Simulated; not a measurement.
## The honeycomb SbBi monolayer between two gates

Wanted: Fermi level and gate voltage of the honeycomb SbBi monolayer as it is charged.

Calculated with an electronic-structure code; plane-wave DFT, PBEsol-D3(BJ), built-in PAW.

## (1) Starting point

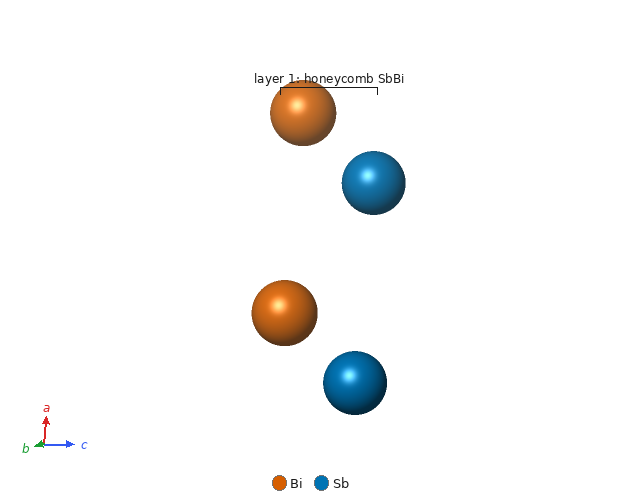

The starting structure, seen from the side, with the c axis across the page (bismuth orange, antimony blue). 2×1×1 cells are drawn.

The cell holds 2 atoms: 1 Bi and 1 Sb. Cell: a = 4.240 Å, b = 4.240 Å, c = 34.390 Å, α = 90.0°, β = 90.0°, γ = 120.0°. Vacuum lies along c.

## (2) Relaxation

The starting cell is a guess, so the in-plane lattice and the atoms are relaxed first, with the slab cut off from its images along the normal.

Contents of input.yaml:

```yaml
crystal:
  lattice:
    - [4.24, 0.0, 0.0]
    - [-2.12, 3.671947712, 0.0]
    - [0.0, 0.0, 34.3900000011]
  atoms:
    - { symbol: Bi, position: [0.6666666667, 0.3333333333, 0.4754289037] }
    - { symbol: Sb, position: [0.3333333333, 0.6666666667, 0.5245710963] }
  periodic: [true, true, false]
kpoints:
  mp_grid: { grid: [12, 12, 1] }
hamiltonian:
  xc: pbesol
  dispersion: d3bj
scf:
  occupations: { method: fermi_dirac, width: 0.05 }
  convergence: { dr2_threshold: 1.0e-09 }
relax:
  f_tol: 0.004
  max_steps: 90
  cell: {}
output:
  write_potential: true
  write_density: true
  volumetric_format: npy
```

Launch:

```sh
$ dft run input.yaml --threads 4 --pin off --max-ram 6144MiB --backend cpu --events-out ev --progress --plain --runs-dir out
```

Numbers of over 12 decimals in the logs are rounded to 6 here.

What it wrote:

```text
Warning: relax.cell: scf.convergence.dr2_threshold = 1e-9 eV is looser than the 1.46352778893e-10 eV advised for a relaxation that steers and ends on the stress (1e-10 eV for each atom of the cell: 2, times the square of relax.cell.stress_2d_tol = 0.05 N/m over 11.7 Å (the atoms' height at the walk's start and 5 Å past either face), 4.277e-2 GPa, over a crystal's default 0.05). What an SCF threshold leaves in a stress goes as its square root, and in the free energy as the threshold itself, and one threshold admits the most on a small cell: [figures from the program's tests cut] Set scf.convergence.dr2_threshold to 1.46352778893e-10 eV or tighter. [rest of the remark cut]
Engine: dft, aarch64-unknown-linux-gnu
Pseudopotentials: kind: paw
Pseudopotential: Bi, paw, valence charge 15, recommended cutoff 420 eV (normal), Bi.paw
Pseudopotential: Sb, paw, valence charge 15, recommended cutoff 420 eV (normal), Sb.paw
Functional definition: PBEsol
  exchange = pbesol_x
  correlation = pbesol_c
Crystal: 2 atoms, lattice volume = 535.420 Å³
Basis set: ecut = 420 eV, 10453 PW (Γ), exchange–correlation on 60×60×480 points (8 copies of the dense FFT grid, shifted against one another)
Bands: 19, of which v1, the nominal top of the filled ones, is band 15 counted from 1 (14 counted from 0)
Symmetry: 6 space group operations
Space group: P3m1 (ITA 156), of the structure as read, at distance tolerance 8.1e-5 Å
k-points: 19 of 144 (time reversal used)
Non-local potential: Bi, projectors of the file, l = 0: 2, l = 1: 2, l = 2: 2, l = 3: 2
Non-local potential: Sb, projectors of the file, l = 0: 2, l = 1: 2, l = 2: 2, l = 3: 2
PAW form: soft (Blöchl's): semilocal exchange-correlation on the pseudo side does not see the compensation charge
PAW frozen core: Bi, regenerated for the run's functional, and the local potential with it (the file was generated under x = pbe(κ = 0.804, μ = 0.219515), c = pbe(β = 0.066725))
PAW frozen core: Sb, regenerated for the run's functional, and the local potential with it (the file was generated under x = pbe(κ = 0.804, μ = 0.219515), c = pbe(β = 0.066725))
PAW one-centre angular grid: Bi, 590 points (default); XC on 64 Gauss nodes
PAW one-centre angular grid: Sb, 590 points (default); XC on 64 Gauss nodes
Initial density: superposition of atomic densities (neutral atoms: chi_scale 0, normalization atom), corrected by the library's trained network
Initial wavefunctions: pseudopotential atomic-orbital guess
Functional: x = pbesol(κ = 0.804, μ = 0.123457), c = pbesol(β = 0.046)
SCF iter   1: F=—  HF=-18650.038596 eV  |F-HF|=—  |Δ(HF+E_count)|=         —  Δρ=8.23e-4  dr2=1.91e-2  ethr=1.77e-3  ⟨swp⟩=13.0  Hψ=3003  notcnv=0
preconditioner: auto → Resta (q_TF=auto, 1.688 Å⁻¹)  ε∞=1.4  [insulator: Δε(μ)=0.979 eV  Ē_g=7.890 eV  σ=0.050 eV  W_gap=1.00  n_scr=18 (ndim 8)  ℏωp=5.0 eV  f_vac=0.816  D(μ)=0.00/eV (n_scr^D=0)  ε∞_Penn≈1.4  vacuum switching on, ρ_ref=4.5e-3 e/Å³]
SCF iter   2: F=—  HF=-18650.045651 eV  |F-HF|=—  |Δ(HF+E_count)|=   7.05e-3  Δρ=1.20e-3  dr2=8.04e-2  ethr=6.36e-5  ⟨swp⟩=4.9  Hψ=1096  notcnv=0
SCF iter   3: F=—  HF=-18650.038766 eV  |F-HF|=—  |Δ(HF+E_count)|=   6.89e-3  Δρ=4.22e-4  dr2=8.70e-3  ethr=6.36e-5  ⟨swp⟩=4.2  Hψ=736  notcnv=0
SCF iter   4: F=—  HF=-18650.038554 eV  |F-HF|=—  |Δ(HF+E_count)|=   2.11e-4  Δρ=1.13e-4  dr2=2.81e-4  ethr=2.90e-5  ⟨swp⟩=2.5  Hψ=454  notcnv=0
SCF iter   5: F=—  HF=-18650.038616 eV  |F-HF|=—  |Δ(HF+E_count)|=   6.17e-5  Δρ=4.08e-5  dr2=1.18e-5  ethr=9.37e-7  ⟨swp⟩=2.9  Hψ=666  notcnv=0
SCF iter   6: F=—  HF=-18650.038633 eV  |F-HF|=—  |Δ(HF+E_count)|=   1.72e-5  Δρ=1.15e-5  dr2=7.71e-7  ethr=3.94e-8  ⟨swp⟩=2.9  Hψ=705  notcnv=0
SCF iter   7: F=—  HF=-18650.038535 eV  |F-HF|=—  |Δ(HF+E_count)|=   9.86e-5  Δρ=2.53e-6  dr2=4.86e-8  ethr=2.57e-9  ⟨swp⟩=3.0  Hψ=716  notcnv=0
SCF iter   8: F=—  HF=-18650.038535 eV  |F-HF|=—  |Δ(HF+E_count)|=   1.20e-7  Δρ=9.38e-7  dr2=5.73e-9  ethr=1.62e-10  ⟨swp⟩=3.0  Hψ=716  notcnv=0
SCF iter   9: F=-18650.038535 eV  HF=-18650.038535 eV  |F-HF|=2.66e-10  |Δ(HF+E_count)|=   1.39e-8  Δρ=3.34e-7  dr2=8.70e-10  ethr=3.33e-12  ⟨swp⟩=12.9  Hψ=2818  notcnv=0
SCF 1 converged in 9 iterations: F = -18650.038535 eV  dr2 = 8.70e-10
  greatest PAW one-centre occupation: 0.996 electrons in one spin orbital (limit 2), on the Sb atom at site 1 (counted from 0), in its partial waves of l = 2
relax step   1: F+E_penalty+E_count = -18650.03853481 eV  Δ(F+E_penalty+E_count) = +0.000e0 eV  max|allowed force component| = 3.745e-1 eV/Å  Δτ_max = 0.0000 Å  P = -1.409 N/m  Ω = 535.420 Å³  fix = [c, alpha, beta]  reactions: c -0.000 N/m  (9 SCF iters, accepted)
Crystal: 2 atoms, lattice volume = 522.325 Å³
Basis set: ecut = 420 eV, 10069 PW (Γ), exchange–correlation on 60×60×480 points (8 copies of the dense FFT grid, shifted against one another)
Initial density: handed on by an earlier stage of this run
Initial wavefunctions: those handed on with the density
iter 1 solved again at ethr=2.98e-5 eV; its pass at ethr=3.10e-3 eV (dr2=8.95e-3 eV) is discarded
SCF iter   1: F=—  HF=-18650.049439 eV  |F-HF|=—  |Δ(HF+E_count)|=         —  Δρ=9.66e-4  dr2=7.93e-3  ethr=2.98e-5  ⟨swp⟩=3.4  Hψ=3033  notcnv=0
preconditioner: auto → Resta (q_TF=auto, 1.695 Å⁻¹)  ε∞=1.4  [insulator: Δε(μ)=1.039 eV  Ē_g=8.125 eV  σ=0.050 eV  W_gap=1.00  n_scr=18 (ndim 8)  ℏωp=5.1 eV  f_vac=0.819  D(μ)=0.00/eV (n_scr^D=0)  ε∞_Penn≈1.4  vacuum switching on, ρ_ref=4.8e-3 e/Å³]
SCF iter   2: F=—  HF=-18650.047210 eV  |F-HF|=—  |Δ(HF+E_count)|=   2.23e-3  Δρ=5.09e-4  dr2=2.05e-3  ethr=2.64e-5  ⟨swp⟩=3.2  Hψ=771  notcnv=0
SCF iter   3: F=—  HF=-18650.047840 eV  |F-HF|=—  |Δ(HF+E_count)|=   6.30e-4  Δρ=3.96e-4  dr2=8.70e-3  ethr=6.84e-6  ⟨swp⟩=3.4  Hψ=779  notcnv=0  recentre
SCF iter   4: F=—  HF=-18650.046921 eV  |F-HF|=—  |Δ(HF+E_count)|=   9.19e-4  Δρ=1.55e-4  dr2=2.14e-4  ethr=6.84e-6  ⟨swp⟩=3.3  Hψ=628  notcnv=0
SCF iter   5: F=—  HF=-18650.046906 eV  |F-HF|=—  |Δ(HF+E_count)|=   1.51e-5  Δρ=2.56e-5  dr2=2.98e-6  ethr=7.13e-7  ⟨swp⟩=2.3  Hψ=501  notcnv=0
SCF iter   6: F=—  HF=-18650.046813 eV  |F-HF|=—  |Δ(HF+E_count)|=   9.38e-5  Δρ=8.53e-6  dr2=2.92e-7  ethr=9.92e-9  ⟨swp⟩=2.9  Hψ=737  notcnv=0
SCF iter   7: F=—  HF=-18650.046813 eV  |F-HF|=—  |Δ(HF+E_count)|=   2.45e-8  Δρ=1.75e-6  dr2=1.32e-8  ethr=9.73e-10  ⟨swp⟩=2.2  Hψ=663  notcnv=0
SCF iter   8: F=-18650.046813 eV  HF=-18650.046813 eV  |F-HF|=2.58e-10  |Δ(HF+E_count)|=   6.72e-9  Δρ=2.51e-7  dr2=6.47e-10  ethr=3.33e-12  ⟨swp⟩=10.4  Hψ=3130  notcnv=0
SCF 2 converged in 8 iterations: F = -18650.046813 eV  dr2 = 6.47e-10
[...]
preconditioner: auto → Resta (q_TF=auto, 1.699 Å⁻¹)  ε∞=1.4  [insulator: Δε(μ)=1.039 eV  Ē_g=7.936 eV  σ=0.050 eV  W_gap=1.00  n_scr=18 (ndim 8)  ℏωp=5.1 eV  f_vac=0.815  D(μ)=0.00/eV (n_scr^D=0)  ε∞_Penn≈1.4  vacuum switching on, ρ_ref=4.6e-3 e/Å³]
SCF iter   2: F=—  HF=-18650.077783 eV  |F-HF|=—  |Δ(HF+E_count)|=   1.72e-3  Δρ=3.92e-4  dr2=1.13e-3  ethr=1.81e-5  ⟨swp⟩=2.8  Hψ=815  notcnv=0
SCF iter   3: F=—  HF=-18650.078096 eV  |F-HF|=—  |Δ(HF+E_count)|=   3.13e-4  Δρ=3.02e-4  dr2=4.79e-3  ethr=3.78e-6  ⟨swp⟩=3.6  Hψ=728  notcnv=0  recentre
SCF iter   4: F=—  HF=-18650.077624 eV  |F-HF|=—  |Δ(HF+E_count)|=   4.71e-4  Δρ=1.60e-4  dr2=1.77e-4  ethr=3.78e-6  ⟨swp⟩=2.6  Hψ=467  notcnv=0
SCF iter   5: F=—  HF=-18650.077608 eV  |F-HF|=—  |Δ(HF+E_count)|=   1.63e-5  Δρ=1.87e-5  dr2=1.72e-6  ethr=5.92e-7  ⟨swp⟩=2.1  Hψ=448  notcnv=0
SCF iter   6: F=—  HF=-18650.077504 eV  |F-HF|=—  |Δ(HF+E_count)|=   1.04e-4  Δρ=5.03e-6  dr2=2.04e-7  ethr=5.74e-9  ⟨swp⟩=3.4  Hψ=800  notcnv=0
SCF iter   7: F=—  HF=-18650.077504 eV  |F-HF|=—  |Δ(HF+E_count)|=   3.56e-9  Δρ=8.19e-7  dr2=5.04e-9  ethr=6.78e-10  ⟨swp⟩=3.2  Hψ=763  notcnv=0
SCF iter   8: F=-18650.077504 eV  HF=-18650.077504 eV  |F-HF|=6.62e-10  |Δ(HF+E_count)|=   4.72e-9  Δρ=2.53e-7  dr2=3.69e-10  ethr=3.33e-12  ⟨swp⟩=12.8  Hψ=2901  notcnv=0
SCF 3 converged in 8 iterations: F = -18650.077504 eV  dr2 = 3.69e-10
relax step   3: F+E_penalty+E_count = -18650.07750401 eV  Δ(F+E_penalty+E_count) = -3.069e-2 eV  max|allowed force component| = 6.793e-2 eV/Å  Δτ_max = 0.0381 Å  P = -0.409 N/m  Ω = 514.678 Å³  energy of the carried Pulay correction = +4.623e-4 eV  fix = [c, alpha, beta]  reactions: c -0.000 N/m  (8 SCF iters, accepted)
[...]
relax step   4: F+E_penalty+E_count = -18650.08336863 eV  Δ(F+E_penalty+E_count) = -5.865e-3 eV  max|allowed force component| = 3.284e-2 eV/Å  Δτ_max = 0.0141 Å  P = -0.135 N/m  Ω = 504.382 Å³  energy of the carried Pulay correction = +6.986e-4 eV  fix = [c, alpha, beta]  reactions: c -0.000 N/m  (8 SCF iters, accepted)
[...]
relax step   5: F+E_penalty+E_count = -18650.08376429 eV  Δ(F+E_penalty+E_count) = -3.957e-4 eV  max|allowed force component| = 7.281e-3 eV/Å  Δτ_max = 0.0009 Å  P = -0.007 N/m  Ω = 501.571 Å³  energy of the carried Pulay correction = +7.640e-4 eV  fix = [c, alpha, beta]  reactions: c -0.000 N/m  (7 SCF iters, accepted)
[...]
relax step   6: F+E_penalty+E_count = -18650.08376774 eV  Δ(F+E_penalty+E_count) = -3.451e-6 eV  max|allowed force component| = 3.817e-4 eV/Å  Δτ_max = 0.0004 Å  P = -0.000 N/m  Ω = 501.551 Å³  energy of the carried Pulay correction = +7.644e-4 eV  fix = [c, alpha, beta]  reactions: c -0.000 N/m  (5 SCF iters, accepted)
Initial wavefunctions: pseudopotential atomic-orbital guess (no wavefunctions were taken with the density)
iter 1 solved again at ethr=1.19e-6 eV; its pass at ethr=3.10e-3 eV (dr2=3.58e-4 eV) is discarded
SCF iter   1: F=—  HF=-18650.082924 eV  |F-HF|=—  |Δ(HF+E_count)|=         —  Δρ=2.61e-5  dr2=5.90e-7  ethr=1.19e-6  ⟨swp⟩=5.2  Hψ=4423  notcnv=0
eigensolver tolerance schedule: the retry pair's looser diagonalisation over-reported the residual by 605.36 of it (diagonalisation noise at 0.30 of the residual, at the tolerance the schedule requests for it); recorded, not acted on — ethr = c·dr2/N_el stays at c = 1.0e-1
SCF iter   2: F=—  HF=-18650.082948 eV  |F-HF|=—  |Δ(HF+E_count)|=   2.37e-5  Δρ=1.28e-5  dr2=1.29e-7  ethr=1.97e-9  ⟨swp⟩=4.2  Hψ=990  notcnv=0
SCF iter   3: F=—  HF=-18650.082948 eV  |F-HF|=—  |Δ(HF+E_count)|=   1.52e-7  Δρ=2.16e-6  dr2=1.15e-7  ethr=4.32e-10  ⟨swp⟩=2.3  Hψ=653  notcnv=0
SCF iter   4: F=—  HF=-18650.082948 eV  |F-HF|=—  |Δ(HF+E_count)|=   2.18e-9  Δρ=1.55e-6  dr2=9.69e-8  ethr=3.84e-10  ⟨swp⟩=2.8  Hψ=466  notcnv=0
SCF iter   5: F=—  HF=-18650.082948 eV  |F-HF|=—  |Δ(HF+E_count)|=   6.68e-9  Δρ=7.04e-7  dr2=1.48e-8  ethr=3.23e-10  ⟨swp⟩=1.7  Hψ=390  notcnv=0
SCF iter   6: F=-18650.082948 eV  HF=-18650.082948 eV  |F-HF|=4.95e-10  |Δ(HF+E_count)|=   1.26e-9  Δρ=1.85e-7  dr2=8.89e-10  ethr=3.33e-12  ⟨swp⟩=14.8  Hψ=3558  notcnv=0
SCF 7 converged in 6 iterations: F = -18650.082948 eV  dr2 = 8.89e-10
relax step   7: F+E_penalty+E_count = -18650.08294788 eV  Δ(F+E_penalty+E_count) = +8.199e-4 eV  max|allowed force component| = 1.530e-4 eV/Å  Δτ_max = 0.0000 Å  P = +0.001 N/m  Ω = 501.551 Å³  fix = [c, alpha, beta]  reactions: c +0.000 N/m  stress off target by 9.18e-4 N/m on what of the cell is left free  SCF on the basis re-selected at this cell (its energy is not comparable with the rows above)  (6 SCF iters)
basis re-selected at this cell: Δ(F+E_penalty+E_count) = +8.199e-4 eV, ΔP = +0.001 N/m vs the last step (what re-selecting the basis moved, of the pressure what is left beyond the Pulay correction that the steps carried, after the strain that the cell walked since its last selection, with what the two solves' SCF thresholds leave and, on support functions, any second-order correction that the steps lacked; it is no m [...]
WARN: The input density's exchange-correlation potential varies sharply where the density is thin. Do not read a vacuum level from v_tot or v_xc, or from such a field of the output density. On a cell that repeats whose density bears no net charge and no dipole along the vacuum's axis use v_es (v_loc + v_h of the components); under efield.dipole_correction with no amplitude use v_es + v_field, which holds any external [...]
SCF converged after 6 iterations
Free energy (F): -18650.082948 eV
Harris-Foulkes:  -18650.082948 eV  (|F-HF|=4.95e-10)
Internal energy: -18650.082937 eV  (E = F + TS)
E sigma→0 (E₀):  -18650.082943 eV
Entropy (-TS):   -0.000010 eV (-0.005 meV/atom)
Fermi energy:    -3.895837 eV
--- Per-component energies (eV) ---
  E_band       = -691.653668
  E_kinetic    = 510.340427
  E_local      = -44871.758793  (includes V_loc(G=0)·N_el)
  E_nonlocal   = 925.312125
  E_hartree    = 21882.557538
  E_xc         = -286.779574
  E_vxc        = -239.440290  (∫ρ·V_xc dr)
  E_paw        = -15009.222806  (= ΣΔE_a)
  E_vpaw       = -781.221496  (= ΣTr[D̂ρ^β])
  E_aug_tail   = -0.000464  (compensation charges beyond the density's cutoff)
  E_ewald      = 18199.456073
  E_disp       = -0.409073  (pairwise vdW)
  E_core_change = 0.421609  (= ΣΔE_core)
  E_smearing   = -0.000010  (= −TS)
  E_closure    = -0.000000  (closes the sum)
  Σ components = -18650.082948   (vs F -18650.082948, Δ=0.00e0)
--- Forces (eV/Å), atoms counted from 1 ---
  atom   1  Bi     0.00000000     0.00000000     0.00015487
  atom   2  Sb     0.00000000    -0.00000000    -0.00015107
  max |Σ_I F_I| component: 3.80e-6 eV/Å
--- 2D stress c σ (N/m, compression-positive) ---
        0.000918      -0.000000       0.000000
       -0.000000       0.000918       0.000000
        0.000000       0.000000       0.000000
  P = ½ c Tr σ = 0.0009 N/m
--- Band table (eV; the first three rows and the last of 19) ---
  k-point 0: bands = [... 11 lower, -11.8166, -5.4056, -4.2937, -4.2937, -3.2293, -1.5922, -1.5922, -0.5777]
  k-point 1: bands = [... 11 lower, -11.8135, -5.3682, -5.1408, -4.4762, -2.6393, -1.7835, -1.4355, -0.4650]
  k-point 2: bands = [... 11 lower, -11.8301, -6.2703, -5.2893, -4.8797, -2.9060, -1.3805, -1.1473, -0.1875]
  k-point 18: bands = [... 11 lower, -13.0222, -8.0747, -6.6190, -6.4640, -3.2515, -1.1476, -1.1302, 1.8964]
  the weakly bound empty levels are not read free of the cell's end (no_gap_told)
--- Relaxed structure (6 steps of the walk, 6 accepted, 1 SCFs on fresh bases) ---
  F+E_penalty+E_count = -18650.08294788 eV   max|allowed force component| = 1.530e-4 eV/Å   (the final SCF, on the basis selected at the relaxed cell)
  cell:  # Å, volume = 501.5506 Å³
    - [4.103703, 0, 0]
    - [-2.051852, 3.553911, 0]
    - [0, 0, 34.3900000011]
  atoms:
    - { symbol: Bi, position: [0.666667, 0.333333, 0.475322] }
    - { symbol: Sb, position: [0.333333, 0.666667, 0.524678] }
```

The job ended after 37 s (4 threads of Arm Neoverse V1, shared host; peak memory 0.81 GiB).

Step by step:

```tsv
step	energy less that of the first step (eV)	largest force component (eV/Å)	volume (Å³)
1	0.0000	0.3745	535.42
2	-0.0083	0.6330	522.33
3	-0.0390	0.0679	514.68
4	-0.0448	0.0328	504.38
5	-0.0452	0.0073	501.57
6	-0.0452	0.0004	501.55
7*	-0.0444	0.0002	501.55
```

Relaxation steps marked * repeat the geometry before them on a plane-wave basis chosen anew for their cell, so energy and pressure can jump there.

Forces are held to the 6 operations that the run works with; a distortion that breaks them can't arise in this run.

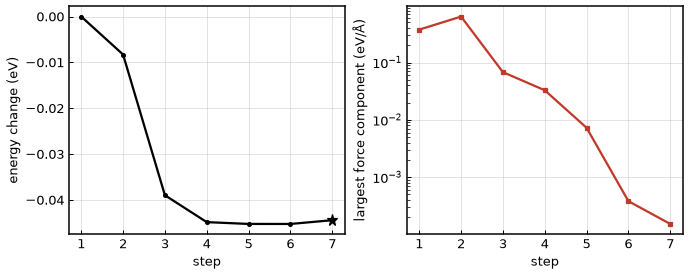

Energy and largest force along the relaxation. Stars mark steps on a basis chosen anew.

```tsv
cell as run	before	after	change
a (Å)	4.240	4.104	-3.2 %
b (Å)	4.240	4.104	-3.2 %
```

Final coordinates:

```
Bi Sb
1.0
     4.10370    0.00000    0.00000
    -2.05185    3.55391    0.00000
     0.00000    0.00000   34.39000
Bi Sb
1 1
Direct
  0.66667 0.33333 0.47532
  0.33333 0.66667 0.52468
```

The lattice constant a goes from 4.240 to 4.104 Å.

(Part 1 of 5 ends here.)

[Logs are printed without paths, hosts, clocks, repeated set-up lines and the standing remarks that a program may print on its own settings, such as how far it seeks lower states.]

[Hosts, paths, dates, database ids (printed as entryN), source tags and the programs' standing remarks are cut or masked in the printed files.]

[Maps of the electrostatic potential energy from the program leave out the sawtooth potential of an applied field or a dipole correction, so their vacuum need not be flat; planar profiles and work functions include it.]
